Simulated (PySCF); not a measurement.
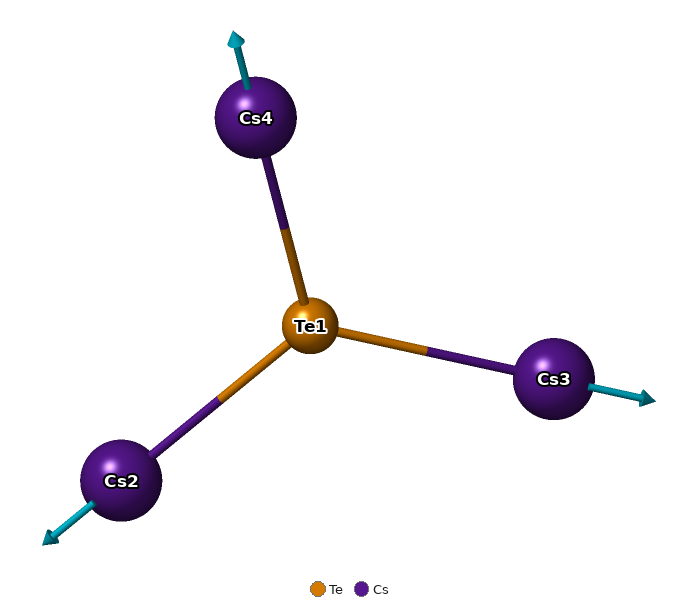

The arrows show one normal mode. The species has charge +1 and is a spin singlet. Harmonic vibrations computed with RKS-based PBE0, Te def2-TZVP with ECP28, Cs def2-TZVP with ECP46; scalar-relativistic core potentials; density fitting (PySCF 2.14.0) at a stationary point of the same level.

Question: Describe the motion.

Answer: Mostly in-phase stretching of 3 Cs–Te bonds.

Question: Estimate its harmonic wavenumber.

Answer: 73 cm⁻¹, symmetry a1' in D3h, infrared intensity 0.0 km/mol; it is mode 4 of 6 counted from the lowest.

Its softest mode lies under 30 cm⁻¹, so another, bent or twisted shape can't be ruled out.

The PySCF run behind this (4 atoms in its input) needed 41 s of wall time on 4 threads (processor not recorded).
